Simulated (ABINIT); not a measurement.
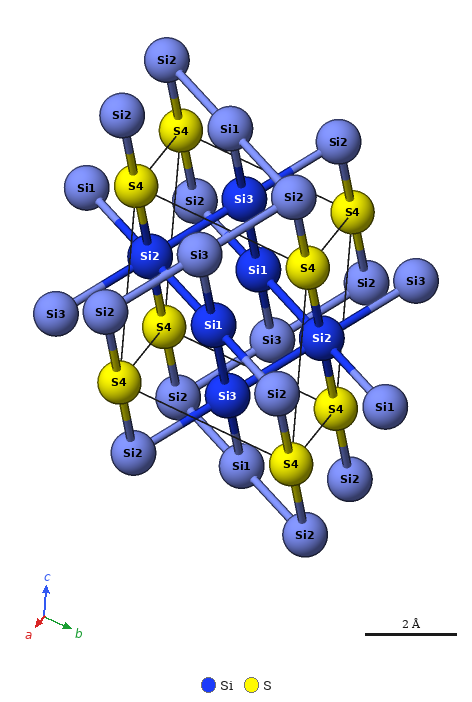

*The structure as given in the input (ball-and-stick view of the cell of the calculation, seen slightly off an axis; neighbours outside the cell are drawn fainter; atoms are numbered from 1 in the order of the input). An atom can appear more than once, as a periodic image.*

## Run report: Si3S, phonon calculation (part 1 of 4)

System: Si3S (4 atoms in the cell).
Method: Kohn-Sham DFT of a periodic cell, PBE with D2, PseudoDojo NC SR PBE v0.4.1 standard, no spin polarisation (ABINIT 10.8.3).

The structure was built on a prototype by a generator; it need not be a known phase. Some settings of this run were made unusual or wrong on purpose.

### The input
```
# Datasets
ndtset 2

# Pseudopotentials
pp_dirpath "./"
pseudos "Si.upf, S.upf"

# Structure
acell 8.33276427 8.2186926039 8.2900963033
rprim
    -0.5830683248     0.5595663882     0.5889964225
     0.5824482972    -0.5641242350     0.5852502273
     0.5847599521     0.5579562422    -0.5888468648
ntypat 2
znucl 14 16
natom 4
typat 1 1 1 2
chkprim 0
chksymtnons 0
tolsym 1.0e-6
xred
            0.0            1/2            1/2
            1/2            0.0            1/2
            1/2            1/2            0.0
            0.0            0.0            0.0

# Plane-wave basis
ecut 26.0

# k points
ngkpt 2 2 2
nshiftk 1
shiftk 0.0 0.0 0.0

# Exchange and correlation
ixc 11
vdw_xc 5

# Bands and occupations
nband 17
occopt 3
tsmear 0.00183747

# SCF cycle
nstep 60

# Output
prteig 0
prtebands 0
prtwf 0
prtden 0
prtpot 0

# Dataset 1: ground state
kptopt1 1
tolvrs1 1.0e-15
prtwf1 1
tolwfr1 1.0e-14
nbdbuf1 4
nline1 6

# Dataset 2: response at q = 0 to atomic displacements
rfphon2 1
rfatpol2 1 4
rfdir2 1 1 1
getwfk2 1
kptopt2 2
nqpt2 1
qpt2 0.0 0.0 0.0
tolvrs2 1.0e-8
```

### File mrgddb.in
```
merged_DDB
Si3S
2
runo_DS1_DDB
runo_DS2_DDB
```

### File anaddb.abi
```
ddb_filepath "merged_DDB"
output_file "anaddb.abo"
outdata_prefix "ana"
asr 2
chneut 0
dipdip 0
dieflag 0
enunit 0
eivec 0
nph1l 1
qph1l 0.0 0.0 0.0 1.0
```

Machine: 1 thread of Intel Xeon @ 2.50GHz (Skylake/Cascade Lake), 32 GiB of memory available, shared host.

Launched with:
```bash
abinit run.abi > log 2>&1
mrgddb < mrgddb.in > mrgddb.log 2>&1
anaddb anaddb.abi > anaddb.log 2>&1
```

### What the program printed
```
.Version 10.8.3 of ABINIT
 DATASET    1 : space group P-1 (#  2); Bravais aP (primitive triclinic)
================================================================================
 Values of the parameters that define the memory need for DATASET  1.
     intxc =       0    ionmov =       0      iscf =       7    lmnmax =       6
     lnmax =       6     mgfft =      40  mpssoang =       3    mqgrid =    3001
     natom =       4  nloc_mem =       1    nspden =       1   nspinor =       1
    nsppol =       1      nsym =       2    n1xccc =    2501    ntypat =       2
    occopt =       3   xclevel =       2
       mpw =        1384          nfft =       64000          nkpt =           8
================================================================================
================================================================================

 DATASET    2 : space group P-1 (#  2); Bravais aP (primitive triclinic)
================================================================================
 Values of the parameters that define the memory need for DATASET  2 (RF).
     intxc =       0      iscf =       7    lmnmax =       6     lnmax =       6
     mgfft =      40  mpssoang =       3    mqgrid =    3001     natom =       4
  nloc_mem =       1    nspden =       1   nspinor =       1    nsppol =       1
      nsym =       2    n1xccc =    2501    ntypat =       2    occopt =       3
   xclevel =       2
      nfft =       64000          nkpt =           8
================================================================================
================================================================================

--------------------------------------------------------------------------------
------------- Echo of variables that govern the present computation ------------
--------------------------------------------------------------------------------
 -outvars: echo values of preprocessed input variables --------
            acell      8.3327642700E+00  8.2186926039E+00  8.2900963033E+00 Bohr
              amu      2.80855000E+01  3.20660000E+01
          chkprim           0
      chksymtnons           0
             ecut      2.60000000E+01 Hartree
           getwfk1          0
           getwfk2          1
              ixc          11
           jdtset        1    2
           kptopt1          1
           kptopt2          2
         kptrlatt        2    0    0      0    2    0      0    0    2
          kptrlen      1.64373852E+01
            natom           4
            nband          17
           nbdbuf1          4
           nbdbuf2          2
           ndtset           2
            ngfft          40      40      40
             nkpt           8
            nline1          6
            nline2          4
             nqpt1          0
             nqpt2          1
            nstep          60
             nsym           2
           ntypat           2
           occopt           3
        optdriver1          0
        optdriver2          1
           prtden           0
        prtebands           0
           prteig           0
            prtwf1          1
            prtwf2          0
           rfphon1          0
           rfphon2          1
            rprim     -5.8306832480E-01  5.5956638820E-01  5.8899642250E-01
                       5.8244829720E-01 -5.6412423500E-01  5.8525022730E-01
                       5.8475995210E-01  5.5795624220E-01 -5.8884686480E-01
          spgroup           2
           tolsym      1.00000000E-06
           tolvrs1     1.00000000E-15
           tolvrs2     1.00000000E-08
           tolwfr1     1.00000000E-14
           tolwfr2     0.00000000E+00
           tsmear      1.83747000E-03 Hartree
            typat      1  1  1  2
           vdw_xc           5
           xangst      2.5492264983E+00 -2.8714999653E-03 -1.8946000049E-02
                      -2.8719999399E-03  2.4575639982E+00  6.9774998387E-03
                      -1.8946499847E-02  6.9775000856E-03  2.5712614981E+00
                       0.0000000000E+00  0.0000000000E+00  0.0000000000E+00
            xcart      4.8173399148E+00 -5.4263485049E-03 -3.5802751273E-02
                      -5.4272933200E-03  4.6441228936E+00  1.3185563739E-02
                      -3.5803695755E-02  1.3185564205E-02  4.8589800296E+00
                       0.0000000000E+00  0.0000000000E+00  0.0000000000E+00
             xred      2.6502312509E-18  5.0000000000E-01  5.0000000000E-01
                       5.0000000000E-01 -1.8869643053E-18  5.0000000000E-01
                       5.0000000000E-01  5.0000000000E-01  1.8639326522E-17
                       0.0000000000E+00  0.0000000000E+00  0.0000000000E+00
            znucl       14.00000   16.00000

================================================================================

 chkinp: Checking input parameters for consistency, jdtset=   1.

 chkinp: Checking input parameters for consistency, jdtset=   2.

================================================================================
== DATASET  1 ==================================================================

--- !DatasetInfo
iteration_state: {dtset: 1, }
dimensions: {natom: 4, nkpt: 8, mband: 17, nsppol: 1, nspinor: 1, nspden: 1, mpw: 1384, }
cutoff_energies: {ecut:  26.0, pawecutdg:  -1.0, }
electrons: {nelect:   1.80000000E+01, charge:   0.00000000E+00, occopt:   3.00000000E+00, tsmear:   1.83747000E-03, }
meta: {optdriver: 0, ionmov: 0, optcell: 0, iscf: 7, paral_kgb: 0, }
...

 Exchange-correlation functional for the present dataset will be:
  GGA: Perdew-Burke-Ernzerhof functional - ixc=11
  J.P.Perdew, K.Burke, M.Ernzerhof, PRL 77, 3865 (1996)

 Real(R)+Recip(G) space primitive vectors, cartesian coordinates (Bohr,Bohr^-1):
 R(1)= -4.8585709  4.6627348  4.9079683  G(1)=  0.0008836  0.1073726  0.1026174
 R(2)=  4.7869635 -4.6363637  4.8099917  G(2)=  0.1045620 -0.0001722  0.1036732
 R(3)=  4.8477163  4.6255110 -4.8815972  G(3)=  0.1039166  0.1077831  0.0004732
 Unit cell volume ucvol=  4.3479888E+02 bohr^3
 Angles (23,13,12)=  1.08589581E+02  1.12059556E+02  1.08093092E+02 degrees

 getcut: wavevector=  0.0000  0.0000  0.0000  ngfft=  40  40  40
         ecut(hartree)=     26.000   => boxcut(ratio)=   2.09224

--- Pseudopotential description ------------------------------------------------
- pspini: atom type   1  psp file is ./Si.upf
  14.00000   4.00000  171031                  znucl, zion, pspdat
12 -101130 2 -1 1510                          pspcod,pspxc,lmax,lloc,mmax
     nproj     2     2     2

- pspini: atom type   2  psp file is ./S.upf
  16.00000   6.00000  171031                  znucl, zion, pspdat
12 -101130 2 -1 1146                          pspcod,pspxc,lmax,lloc,mmax
     nproj     2     2     2

   6.66861518E+02                                ecore*ucvol(ha*bohr**3)
--------------------------------------------------------------------------------

================================================================================

--- !BeginCycle
iteration_state: {dtset: 1, }
solver: {iscf: 7, nstep: 60, nline: 6, wfoptalg: 0, }
tolerances: {tolwfr: 1.00E-14, tolvrs: 1.00E-15, }
...

     iter   Etot(hartree)      deltaE(h)  residm     vres2
 ETOT  1  -23.703315062150    -2.370E+01 8.096E-03 1.428E+01
 ETOT  2  -23.716443223156    -1.313E-02 2.668E-06 4.022E+00
 ETOT  3  -23.717160347117    -7.171E-04 1.579E-05 8.701E-02
 ETOT  4  -23.717174530924    -1.418E-05 2.118E-07 2.410E-03
 ETOT  5  -23.717174828575    -2.977E-07 4.334E-09 1.827E-04
 ETOT  6  -23.717174858321    -2.975E-08 7.133E-10 1.407E-05
 ETOT  7  -23.717174860987    -2.666E-09 3.643E-11 8.556E-08
 ETOT  8  -23.717174861000    -1.315E-11 2.793E-13 1.802E-09
 ETOT  9  -23.717174861001    -1.030E-13 9.910E-15 7.997E-11
 ETOT 10  -23.717174861001    -1.528E-13 9.992E-15 2.589E-12
 ETOT 11  -23.717174861001     1.492E-13 9.689E-15 7.560E-14
 ETOT 12  -23.717174861001     6.040E-14 9.682E-15 3.537E-15
 ETOT 13  -23.717174861001    -8.527E-14 9.692E-15 7.031E-17

 At SCF step   13  max residual=  9.69E-15 < tolwfr=  1.00E-14 AND vres2   =  7.03E-17 < tolvrs=  1.00E-15 =>converged.

 Cartesian components of stress tensor (hartree/bohr^3)
  sigma(1 1)=  1.03486714E-04  sigma(3 2)= -1.21450850E-06
  sigma(2 2)=  1.56659086E-04  sigma(3 1)= -3.66788358E-05
  sigma(3 3)= -6.48867430E-05  sigma(2 1)=  9.47123749E-06

--- !ResultsGS
iteration_state: {dtset: 1, }
comment   : Summary of ground state results
lattice_vectors:
- [ -4.8585709,   4.6627348,   4.9079683, ]
- [  4.7869635,  -4.6363637,   4.8099917, ]
- [  4.8477163,   4.6255110,  -4.8815972, ]
lattice_lengths: [   8.33276,    8.21869,    8.29010, ]
lattice_angles: [108.590, 112.060, 108.093, ] # degrees, (23, 13, 12)
lattice_volume:   4.3479888E+02
convergence: {deltae: -8.527E-14, res2:  7.031E-17, residm:  9.692E-15, diffor: null, }
etotal    :  -2.37171749E+01
entropy   :   0.00000000E+00
fermie    :   2.41411853E-01
cartesian_stress_tensor: # hartree/bohr^3
- [  1.03486714E-04,   9.47123749E-06,  -3.66788358E-05, ]
- [  9.47123749E-06,   1.56659086E-04,  -1.21450850E-06, ]
- [ -3.66788358E-05,  -1.21450850E-06,  -6.48867430E-05, ]
pressure_GPa:  -1.9149E+00
xred      :
- [  2.6502E-18,   5.0000E-01,   5.0000E-01, Si]
- [  5.0000E-01,  -1.8870E-18,   5.0000E-01, Si]
- [  5.0000E-01,   5.0000E-01,   1.8639E-17, Si]
- [  0.0000E+00,   0.0000E+00,   0.0000E+00,  S]
cartesian_forces: # hartree/bohr
- [ -0.00000000E+00,  -0.00000000E+00,  -0.00000000E+00, ]
- [ -0.00000000E+00,  -0.00000000E+00,  -0.00000000E+00, ]
- [ -0.00000000E+00,  -0.00000000E+00,  -0.00000000E+00, ]
- [ -0.00000000E+00,  -0.00000000E+00,  -0.00000000E+00, ]
force_length_stats: {min:   0.00000000E+00, max:   0.00000000E+00, mean:   0.00000000E+00, }
...

 Integrated electronic density in atomic spheres:
 ------------------------------------------------
 Atom  Sphere_radius  Integrated_density
    1        2.00000          1.67024154
    2        2.00000          1.64119206
    3        2.00000          1.68360975
    4        2.00000          3.96103668
================================================================================

 ----iterations are completed or convergence reached----

 Mean square residual over all n,k,spin=   50.976E-16; max=  96.923E-16
 reduced coordinates (array xred) for    4 atoms
       0.000000000000      0.500000000000      0.500000000000
       0.500000000000     -0.000000000000      0.500000000000
       0.500000000000      0.500000000000      0.000000000000
       0.000000000000      0.000000000000      0.000000000000
 rms dE/dt=  0.0000E+00; max dE/dt=  0.0000E+00; dE/dt below (all hartree)
    1       0.000000000000      0.000000000000      0.000000000000
    2       0.000000000000      0.000000000000      0.000000000000
    3       0.000000000000      0.000000000000      0.000000000000
    4       0.000000000000      0.000000000000      0.000000000000

 cartesian coordinates (angstrom) at end:
    1      2.54922649834922    -0.00287149996528    -0.01894600004870
    2     -0.00287199993991     2.45756399824589     0.00697749983873
    3     -0.01894649984690     0.00697750008563     2.57126149812816
    4      0.00000000000000     0.00000000000000     0.00000000000000

 cartesian forces (hartree/bohr) at end:
    1     -0.00000000000000    -0.00000000000000    -0.00000000000000
    2     -0.00000000000000    -0.00000000000000    -0.00000000000000
    3     -0.00000000000000    -0.00000000000000    -0.00000000000000
    4     -0.00000000000000    -0.00000000000000    -0.00000000000000
 frms,max,avg= 0.0000000E+00 0.0000000E+00   0.000E+00  0.000E+00  0.000E+00 h/b

 cartesian forces (eV/Angstrom) at end:
    1     -0.00000000000000    -0.00000000000000    -0.00000000000000
    2     -0.00000000000000    -0.00000000000000    -0.00000000000000
    3     -0.00000000000000    -0.00000000000000    -0.00000000000000
    4     -0.00000000000000    -0.00000000000000    -0.00000000000000
 frms,max,avg= 0.0000000E+00 0.0000000E+00   0.000E+00  0.000E+00  0.000E+00 e/A
 length scales=  8.332764270000  8.218692603900  8.290096303300 bohr
              =  4.409508952519  4.349144826450  4.386930036921 angstroms
 Fermi (or HOMO) energy (hartree) =   0.24141   Average Vxc (hartree)=  -0.38866
 Eigenvalues (hartree) for nkpt=   8  k points:
 kpt#   1, nband= 17, wtk=  0.12500, kpt=  0.0000  0.0000  0.0000 (reduced coord)
  -0.30954   -0.06466    0.05797    0.07080    0.07803    0.10743    0.13298    0.13422
   0.14441    0.14841    0.30621    0.30907    0.30926    0.44558    0.45573    0.50440
   0.50845
      occupation numbers for kpt#   1
   2.00000    2.00000    2.00000    2.00000    2.00000    2.00000    2.00000    2.00000
   2.00000    2.00000    0.00000    0.00000    0.00000    0.00000    0.00000    0.00000
   0.00000
 prteigrs : prtvol=0 or 1, do not print more k-points.

--- !EnergyTerms
iteration_state     : {dtset: 1, }
comment             : Components of total free energy in Hartree
kinetic             :  8.57767377853521E+00
hartree             :  1.38063314828319E+00
xc                  : -7.84922040163358E+00
Ewald energy        : -2.45295287641272E+01
psp_core            :  1.53372408623301E+00
local_psp           : -5.95866931519769E+00
non_local_psp       :  3.16556754549351E+00
VdWaals_dft_d       : -3.61479156938559E-02
internal            : -2.37159678381074E+01
'-kT*entropy'       : -1.20702289322459E-03
total_energy        : -2.37171748610006E+01
total_energy_eV     : -6.45377205806158E+02
band_energy         :  5.93869553811767E-01
...

 Cartesian components of stress tensor (hartree/bohr^3)
  sigma(1 1)=  1.03486714E-04  sigma(3 2)= -1.21450850E-06
  sigma(2 2)=  1.56659086E-04  sigma(3 1)= -3.66788358E-05
  sigma(3 3)= -6.48867430E-05  sigma(2 1)=  9.47123749E-06

-Cartesian components of stress tensor (GPa)         [Pressure= -1.9149E+00 GPa]
- sigma(1 1)=  3.04468426E+00  sigma(3 2)= -3.57320736E-02
- sigma(2 2)=  4.60906942E+00  sigma(3 1)= -1.07912861E+00
- sigma(3 3)= -1.90903389E+00  sigma(2 1)=  2.78653427E-01

================================================================================
== DATASET  2 ==================================================================

--- !DatasetInfo
iteration_state: {dtset: 2, }
dimensions: {natom: 4, nkpt: 8, mband: 17, nsppol: 1, nspinor: 1, nspden: 1, mpw: 2767, }
cutoff_energies: {ecut:  26.0, pawecutdg:  -1.0, }
electrons: {nelect:   1.80000000E+01, charge:   0.00000000E+00, occopt:   3.00000000E+00, tsmear:   1.83747000E-03, }
meta: {optdriver: 1, rfphon: 1, }
...

 mkfilename : getwfk/=0, take file _WFK from output of DATASET   1.

 Exchange-correlation functional for the present dataset will be:
  GGA: Perdew-Burke-Ernzerhof functional - ixc=11
  J.P.Perdew, K.Burke, M.Ernzerhof, PRL 77, 3865 (1996)
```

Cost: the PBE+D2 phonon run behind this needed 3.2 min (wall time) on one thread of Intel Xeon Platinum 8259CL (Skylake/Cascade Lake). The machine was shared, so the time is rough.
